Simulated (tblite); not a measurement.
## C₄H₄N₃OSi: geometry relaxation (part 1 of 4)

System: C₄H₄N₃OSi, multiplicity 2, SMILES N#Cc1cc([SiH]N)on1.
Method: GFN2-xTB geometry optimisation, gas phase (tblite 0.8.0).

It belongs to a series of runs on one base structure; here: H removed from Si.

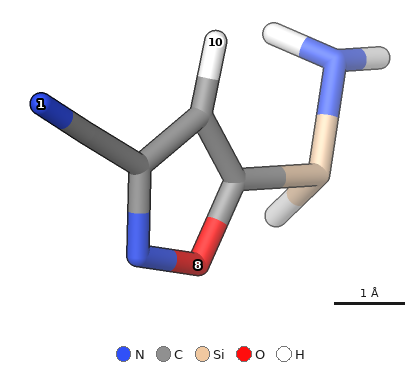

**Figure 1.** The input geometry (stick view, seen at a tilt; atoms are numbered from 1 in the order of the input).

The input
```
{"job": {"kind": "relax", "xc": "GFN2-xTB", "basis": "xTB"}, "charge": 0, "multiplicity": 2}
N     -4.348300    -0.887200     0.022300
C     -3.276300    -0.527000     0.231800
C     -1.917100    -0.110100     0.468600
C     -0.865200    -0.040800    -0.463000
C      0.213800     0.429200     0.279100
Si     1.975600     0.820000    -0.118400
N      2.362300     0.139100    -1.637100
O     -0.210600     0.644000     1.563600
N     -1.548800     0.301400     1.680000
H     -0.872900    -0.314000    -1.498400
H      2.869800     0.114000     0.825400
H      2.276600    -0.880200    -1.565100
H      3.336900     0.312000    -1.835100
```

The first line tells a small driver script what to run in tblite; the rest is the geometry in Å.

Command:
```bash
OMP_NUM_THREADS=1 python <driver script> task.json out
```

What the program printed
```
step      E/eV     max force
  0    -680.82899    1.450
  1    -680.91469    0.817
  2    -680.93249    1.624
  3    -680.96646    0.919
  4    -681.00260    0.733
  5    -681.07327    0.603
  6    -681.10731    0.585
  7    -681.15385    0.566
  8    -681.17349    0.324
  9    -681.18280    0.273
 10    -681.18874    0.199
 11    -681.19257    0.133
 12    -681.19454    0.115
 13    -681.19622    0.154
 14    -681.19848    0.155
 15    -681.20096    0.134
 16    -681.20249    0.102
 17    -681.20350    0.074
 18    -681.20434    0.083
 19    -681.20522    0.099
 20    -681.20611    0.098
 21    -681.20715    0.084
 22    -681.20857    0.094
 23    -681.21031    0.097
 24    -681.21182    0.087
 25    -681.21292    0.099
 26    -681.21395    0.102
 27    -681.21540    0.098
 28    -681.21735    0.119
 29    -681.21922    0.124
 30    -681.22038    0.112
 31    -681.22109    0.091
 32    -681.22181    0.070
 33    -681.22244    0.065
 34    -681.22285    0.045
 35    -681.22308    0.040
 36    -681.22330    0.045
 37    -681.22354    0.048
 38    -681.22377    0.045
 39    -681.22395    0.034
 40    -681.22409    0.031
 41    -681.22422    0.032
 42    -681.22436    0.031
 43    -681.22450    0.033
 44    -681.22464    0.035
 45    -681.22479    0.032
 46    -681.22492    0.032
 47    -681.22501    0.025
 48    -681.22510    0.028
 49    -681.22523    0.037
 50    -681.22543    0.045
 51    -681.22566    0.043
 52    -681.22582    0.028
 53    -681.22593    0.025
 54    -681.22600    0.021
 55    -681.22609    0.026
 56    -681.22619    0.026
 57    -681.22632    0.032
 58    -681.22647    0.033
 59    -681.22661    0.027
 60    -681.22672    0.030
 61    -681.22682    0.030
 62    -681.22694    0.040
 63    -681.22707    0.039
 64    -681.22721    0.037
 65    -681.22732    0.032
 66    -681.22740    0.022
 67    -681.22746    0.027
 68    -681.22751    0.020
 69    -681.22753    0.012
 70    -681.22755    0.013
 71    -681.22757    0.017
 72    -681.22761    0.018
 73    -681.22763    0.011
 74    -681.22764    0.009
```

Trajectory as extended XYZ (Å, eV, eV/Å), 62 of the 75 frames kept, from step=0 to step=74
```
13
Properties=species:S:1:pos:R:3:forces:R:3 step=0 energy=-680.82899
N    -4.3483   -0.8872    0.0223    0.7540   0.2900   0.1120
C    -3.2763   -0.5270    0.2318    0.3280  -0.0490   0.0220
C    -1.9171   -0.1101    0.4686   -1.0690   0.0470   0.6220
C    -0.8652   -0.0408   -0.4630    0.5700   0.2180   0.3010
C     0.2138    0.4292    0.2791   -0.9280  -0.0920   0.5790
Si    1.9756    0.8200   -0.1184    0.0110  -0.2210   0.9600
N     2.3623    0.1391   -1.6371    0.3320  -0.7420  -0.3550
O    -0.2106    0.6440    1.5636   -0.7980  -0.4190  -0.6720
N    -1.5488    0.3014    1.6800    1.0510   0.0410  -0.9980
H    -0.8729   -0.3140   -1.4984   -0.0200   0.0360   0.0670
H     2.8698    0.1140    0.8254   -0.1710   0.5280   0.3460
H     2.2766   -0.8802   -1.5651   -0.1060   0.3050  -0.4810
H     3.3369    0.3120   -1.8351    0.0450   0.0570  -0.5030
13
Properties=species:S:1:pos:R:3:forces:R:3 step=1 energy=-680.91469
N    -4.3376   -0.8831    0.0239   -0.1870  -0.0430  -0.0970
C    -3.2716   -0.5277    0.2321    0.7720   0.1680   0.2080
C    -1.9324   -0.1094    0.4775    0.0020   0.1020  -0.1610
C    -0.8570   -0.0377   -0.4587   -0.3240  -0.0910   0.0620
C     0.2005    0.4279    0.2873   -0.0390   0.0080   0.0840
Si    1.9758    0.8168   -0.1047   -0.0820  -0.3430   0.2970
N     2.3670    0.1285   -1.6422    0.1130   0.0470   0.1670
O    -0.2220    0.6380    1.5540   -0.3850  -0.1790  -0.1690
N    -1.5338    0.3020    1.6658    0.1940   0.0360  -0.1240
H    -0.8732   -0.3135   -1.4975    0.0210   0.0810   0.1950
H     2.8673    0.1216    0.8304   -0.0720   0.4020   0.4550
H     2.2751   -0.8759   -1.5719   -0.1060  -0.2140  -0.4390
H     3.3375    0.3128   -1.8423    0.0920   0.0260  -0.4780
13
Properties=species:S:1:pos:R:3:forces:R:3 step=2 energy=-680.93249
N    -4.3377   -0.8826    0.0226    1.5180   0.5070   0.2400
C    -3.2568   -0.5250    0.2359   -1.5140  -0.5400  -0.2310
C    -1.9368   -0.1074    0.4772    0.4800   0.1600  -0.2410
C    -0.8603   -0.0383   -0.4564   -0.2680  -0.0830  -0.0370
C     0.1960    0.4277    0.2912    0.0930  -0.0590  -0.2210
Si    1.9744    0.8099   -0.0955   -0.0850  -0.3270   0.0230
N     2.3704    0.1262   -1.6408    0.0910   0.1200   0.2970
O    -0.2320    0.6332    1.5482    0.0610   0.0240   0.1350
N    -1.5261    0.3028    1.6595   -0.3090  -0.0020   0.2230
H    -0.8729   -0.3119   -1.4938    0.0100   0.0600   0.1290
H     2.8654    0.1308    0.8397   -0.0070   0.3250   0.5210
H     2.2728   -0.8783   -1.5816   -0.0840  -0.1930  -0.4220
H     3.3393    0.3135   -1.8527    0.0140   0.0090  -0.4150
13
Properties=species:S:1:pos:R:3:forces:R:3 step=4 energy=-681.00260
N    -4.3154   -0.8743    0.0229   -0.6730  -0.2400  -0.1650
C    -3.2517   -0.5281    0.2403    0.4950   0.1930   0.0890
C    -1.9333   -0.1001    0.4701    0.0110   0.0000   0.0670
C    -0.8709   -0.0410   -0.4543    0.1320   0.0380  -0.1770
C     0.1899    0.4238    0.2884    0.1260  -0.0860  -0.1080
Si    1.9693    0.7867   -0.0801    0.0200  -0.2130  -0.1610
N     2.3805    0.1234   -1.6279    0.1320  -0.1050   0.1970
O    -0.2409    0.6279    1.5453    0.3760   0.1430   0.2430
N    -1.5289    0.3030    1.6568   -0.4160   0.0000   0.2410
H    -0.8725   -0.3077   -1.4849   -0.0400  -0.0330  -0.1670
H     2.8623    0.1584    0.8764    0.0420   0.2390   0.5460
H     2.2661   -0.8863   -1.6141   -0.0330   0.0640  -0.3660
H     3.3411    0.3149   -1.8853   -0.1720   0.0000  -0.2390
13
Properties=species:S:1:pos:R:3:forces:R:3 step=5 energy=-681.07327
N    -4.3009   -0.8689    0.0186   -0.5470  -0.2300  -0.1090
C    -3.2362   -0.5285    0.2475   -0.0920   0.0840  -0.1380
C    -1.9295   -0.0896    0.4655   -0.1880  -0.0800   0.3340
C    -0.8774   -0.0421   -0.4586    0.2910   0.1590   0.0470
C     0.1848    0.4144    0.2816    0.1590  -0.0160   0.3620
Si    1.9634    0.7452   -0.0638    0.3110  -0.0900   0.0100
N     2.4009    0.1129   -1.6028    0.1820  -0.3720  -0.1870
O    -0.2387    0.6258    1.5503    0.0010  -0.0080   0.0450
N    -1.5479    0.3036    1.6614    0.3510   0.1730   0.0380
H    -0.8737   -0.3035   -1.4803   -0.0850  -0.1380  -0.5220
H     2.8596    0.2076    0.9509   -0.0660   0.2470   0.3450
H     2.2553   -0.8934   -1.6756   -0.0010   0.2430  -0.2330
H     3.3359    0.3170   -1.9412   -0.3150   0.0290   0.0080
13
Properties=species:S:1:pos:R:3:forces:R:3 step=6 energy=-681.10731
N    -4.2983   -0.8686    0.0151   -0.3790  -0.1880  -0.0670
C    -3.2328   -0.5287    0.2487   -0.2980   0.0500  -0.2060
C    -1.9285   -0.0848    0.4666   -0.2680  -0.1050   0.3470
C    -0.8776   -0.0404   -0.4591    0.2290   0.0860  -0.0960
C     0.1847    0.4088    0.2824    0.2330   0.0230   0.4680
Si    1.9653    0.7206   -0.0543    0.4120  -0.0610   0.0570
N     2.4150    0.1015   -1.5918    0.0820  -0.3250  -0.2230
O    -0.2371    0.6248    1.5544   -0.0940  -0.0510  -0.0030
N    -1.5537    0.3065    1.6653    0.5490   0.1920  -0.0650
H    -0.8757   -0.3032   -1.4858   -0.0900  -0.0900  -0.3250
H     2.8569    0.2391    0.9976   -0.1240   0.2390   0.2020
H     2.2493   -0.8939   -1.7134   -0.0100   0.1640  -0.1660
H     3.3282    0.3187   -1.9721   -0.2410   0.0670   0.0770
13
Properties=species:S:1:pos:R:3:forces:R:3 step=7 energy=-681.15385
N    -4.3004   -0.8714    0.0084   -0.1540  -0.1230  -0.0260
C    -3.2350   -0.5280    0.2465   -0.3780   0.0590  -0.1960
C    -1.9306   -0.0793    0.4727   -0.1020  -0.0910   0.0600
C    -0.8756   -0.0374   -0.4638    0.1100   0.0630   0.2330
C     0.1908    0.4002    0.2908    0.1310  -0.0420   0.2290
Si    1.9771    0.6798   -0.0388    0.4270  -0.0230   0.1230
N     2.4377    0.0788   -1.5774   -0.0120  -0.2130  -0.2010
O    -0.2338    0.6232    1.5624   -0.1050  -0.0840  -0.0670
N    -1.5548    0.3145    1.6712    0.5220   0.1250  -0.1790
H    -0.8805   -0.3035   -1.4972   -0.0680  -0.0130  -0.0370
H     2.8496    0.2940    1.0752   -0.1800   0.1970  -0.0360
H     2.2391   -0.8933   -1.7768   -0.0480   0.0220  -0.0650
H     3.3122    0.3230   -2.0198   -0.1440   0.1230   0.1630
13
Properties=species:S:1:pos:R:3:forces:R:3 step=8 energy=-681.17349
N    -4.3070   -0.8761    0.0045    0.0150  -0.0540  -0.0010
C    -3.2423   -0.5259    0.2420   -0.2560   0.0810  -0.1300
C    -1.9320   -0.0788    0.4754   -0.1040  -0.0460  -0.0130
C    -0.8725   -0.0346   -0.4604    0.0160  -0.0800  -0.0220
C     0.1965    0.3951    0.2971    0.2330  -0.0320   0.0770
Si    1.9906    0.6618   -0.0309    0.2240  -0.0160   0.0200
N     2.4474    0.0649   -1.5747   -0.1280  -0.0340  -0.0010
O    -0.2319    0.6219    1.5661    0.0250  -0.0700  -0.0800
N    -1.5480    0.3200    1.6720    0.2140   0.0250  -0.1620
H    -0.8840   -0.3042   -1.5038   -0.0330   0.0810   0.3120
H     2.8432    0.3213    1.1084   -0.1230   0.1360  -0.0610
H     2.2339   -0.8923   -1.8053   -0.0810  -0.1420  -0.0550
H     3.3018    0.3273   -2.0368   -0.0030   0.1520   0.1170
13
Properties=species:S:1:pos:R:3:forces:R:3 step=10 energy=-681.18874
N    -4.3155   -0.8835    0.0004    0.0510  -0.0030  -0.0100
C    -3.2549   -0.5186    0.2337    0.0380   0.1000  -0.0160
C    -1.9358   -0.0799    0.4752    0.0450   0.0550  -0.0950
C    -0.8676   -0.0355   -0.4550    0.0210  -0.0870   0.0530
C     0.2101    0.3882    0.3019    0.0470  -0.0940  -0.1210
Si    2.0090    0.6483   -0.0257   -0.0800   0.0250  -0.0970
N     2.4496    0.0519   -1.5734   -0.1000   0.0140   0.0320
O    -0.2261    0.6182    1.5656    0.1220  -0.0570  -0.0390
N    -1.5376    0.3246    1.6669   -0.1270  -0.0400  -0.0020
H    -0.8880   -0.3014   -1.4959    0.0100   0.0470   0.1930
H     2.8339    0.3477    1.1316    0.0220   0.0580   0.0370
H     2.2262   -0.8970   -1.8290   -0.0500  -0.1120  -0.0220
H     3.2923    0.3376   -2.0428    0.0010   0.0930   0.0870
13
Properties=species:S:1:pos:R:3:forces:R:3 step=11 energy=-681.19257
N    -4.3165   -0.8858   -0.0010    0.0530   0.0170  -0.0110
C    -3.2580   -0.5138    0.2307    0.1040   0.0830  -0.0020
C    -1.9363   -0.0790    0.4730    0.0390   0.0760  -0.0330
C    -0.8653   -0.0378   -0.4513    0.0150  -0.0750   0.0130
C     0.2151    0.3838    0.3008   -0.0130  -0.0890  -0.0620
Si    2.0129    0.6451   -0.0262   -0.1110   0.0370  -0.0500
N     2.4476    0.0480   -1.5728   -0.0330  -0.0510  -0.0640
O    -0.2222    0.6151    1.5637    0.0700  -0.0630   0.0060
N    -1.5361    0.3251    1.6644   -0.1010  -0.0190   0.0440
H    -0.8890   -0.2993   -1.4884    0.0190  -0.0040   0.0200
H     2.8314    0.3570    1.1386    0.0340   0.0500   0.0270
H     2.2226   -0.9013   -1.8363   -0.0080   0.0010   0.0120
H     3.2895    0.3432   -2.0419   -0.0650   0.0370   0.1010
13
Properties=species:S:1:pos:R:3:forces:R:3 step=12 energy=-681.19454
N    -4.3159   -0.8864   -0.0013    0.0700   0.0350  -0.0090
C    -3.2584   -0.5101    0.2289    0.0880   0.0530  -0.0080
C    -1.9359   -0.0777    0.4714    0.0160   0.0720   0.0230
C    -0.8638   -0.0406   -0.4494    0.0090  -0.0490  -0.0040
C     0.2173    0.3808    0.2992   -0.0580  -0.0800   0.0180
Si    2.0122    0.6478   -0.0287   -0.0760   0.0170  -0.0540
N     2.4441    0.0468   -1.5753   -0.0700   0.0120   0.0130
O    -0.2194    0.6126    1.5623    0.0010  -0.0700   0.0320
N    -1.5365    0.3246    1.6636   -0.0100   0.0090   0.0410
H    -0.8888   -0.2985   -1.4838    0.0170  -0.0420  -0.1060
H     2.8312    0.3580    1.1361    0.0310   0.0570   0.0210
H     2.2216   -0.9031   -1.8342    0.0020  -0.0330  -0.0120
H     3.2879    0.3463   -2.0352   -0.0210   0.0180   0.0440
13
Properties=species:S:1:pos:R:3:forces:R:3 step=13 energy=-681.19622
N    -4.3130   -0.8859   -0.0019    0.0530   0.0340  -0.0130
C    -3.2566   -0.5065    0.2277    0.0470   0.0350  -0.0160
C    -1.9354   -0.0749    0.4704   -0.0070   0.0510   0.0630
C    -0.8630   -0.0435   -0.4480   -0.0130  -0.0380  -0.0730
C     0.2175    0.3766    0.2983   -0.0190  -0.0580   0.0890
Si    2.0105    0.6473   -0.0301   -0.0260   0.0090   0.0200
N     2.4415    0.0453   -1.5755   -0.0400  -0.0190  -0.0320
O    -0.2177    0.6090    1.5620   -0.0280  -0.0670   0.0530
N    -1.5371    0.3246    1.6636    0.0530   0.0310   0.0350
H    -0.8885   -0.2984   -1.4822    0.0130  -0.0580  -0.1420
H     2.8313    0.3632    1.1392   -0.0050   0.0680  -0.0350
H     2.2201   -0.9057   -1.8370    0.0210   0.0220   0.0040
H     3.2860    0.3492   -2.0330   -0.0510  -0.0090   0.0470
13
Properties=species:S:1:pos:R:3:forces:R:3 step=15 energy=-681.20096
N    -4.3033   -0.8828   -0.0049    0.0020   0.0310  -0.0360
C    -3.2503   -0.4938    0.2230   -0.0720  -0.0070   0.0000
C    -1.9333   -0.0646    0.4709   -0.0020  -0.0230   0.0310
C    -0.8614   -0.0536   -0.4484   -0.0150   0.0420  -0.0570
C     0.2184    0.3605    0.3011    0.0330  -0.0420   0.0960
Si    2.0050    0.6476   -0.0331    0.0400  -0.0320   0.0870
N     2.4305    0.0408   -1.5782   -0.0340   0.0350   0.0130
O    -0.2128    0.5952    1.5652   -0.0230  -0.0420   0.0480
N    -1.5360    0.3267    1.6662    0.0930   0.0360  -0.0160
H    -0.8869   -0.3022   -1.4861    0.0020  -0.0520  -0.0570
H     2.8306    0.3813    1.1421   -0.0370   0.0770  -0.1030
H     2.2179   -0.9113   -1.8424    0.0350   0.0240   0.0110
H     3.2774    0.3565   -2.0218   -0.0230  -0.0460  -0.0170
13
Properties=species:S:1:pos:R:3:forces:R:3 step=16 energy=-681.20249
N    -4.3004   -0.8813   -0.0073   -0.0220   0.0290  -0.0450
C    -3.2491   -0.4884    0.2211   -0.0670  -0.0080   0.0190
C    -1.9324   -0.0609    0.4716    0.0040  -0.0380  -0.0100
C    -0.8606   -0.0566   -0.4494   -0.0020   0.0610  -0.0120
C     0.2197    0.3527    0.3041    0.0330  -0.0420   0.0390
Si    2.0041    0.6463   -0.0325    0.0140  -0.0360   0.0600
N     2.4256    0.0392   -1.5787   -0.0230   0.0470   0.0210
O    -0.2107    0.5888    1.5678    0.0090  -0.0300   0.0250
N    -1.5340    0.3284    1.6671    0.0370   0.0130  -0.0240
H    -0.8864   -0.3048   -1.4892    0.0030  -0.0340   0.0210
H     2.8295    0.3914    1.1427   -0.0080   0.0660  -0.0780
H     2.2174   -0.9131   -1.8456    0.0320   0.0240   0.0210
H     3.2729    0.3587   -2.0183   -0.0100  -0.0490  -0.0370
13
Properties=species:S:1:pos:R:3:forces:R:3 step=17 energy=-681.20350
N    -4.2993   -0.8800   -0.0098   -0.0360   0.0280  -0.0470
C    -3.2493   -0.4849    0.2202   -0.0360  -0.0020   0.0280
C    -1.9319   -0.0592    0.4719    0.0050  -0.0300  -0.0270
C    -0.8600   -0.0573   -0.4500    0.0040   0.0490   0.0160
C     0.2212    0.3467    0.3067    0.0230  -0.0350  -0.0070
Si    2.0038    0.6445   -0.0311   -0.0170  -0.0280   0.0140
N     2.4222    0.0388   -1.5786   -0.0090   0.0400   0.0100
O    -0.2089    0.5841    1.5700    0.0290  -0.0240   0.0040
N    -1.5321    0.3298    1.6674   -0.0220  -0.0150  -0.0200
H    -0.8860   -0.3072   -1.4907    0.0070  -0.0180   0.0710
H     2.8287    0.3997    1.1425    0.0320   0.0510  -0.0320
H     2.2177   -0.9137   -1.8478    0.0230   0.0250   0.0340
H     3.2696    0.3593   -2.0171   -0.0030  -0.0410  -0.0420
```

Cost: the GFN2-xTB geometry optimisation behind this (13 atoms in its input) needed 0.42 s on one thread of Arm Neoverse V2, with a peak memory of 0.18 GiB. The host was shared, so the time is rough.
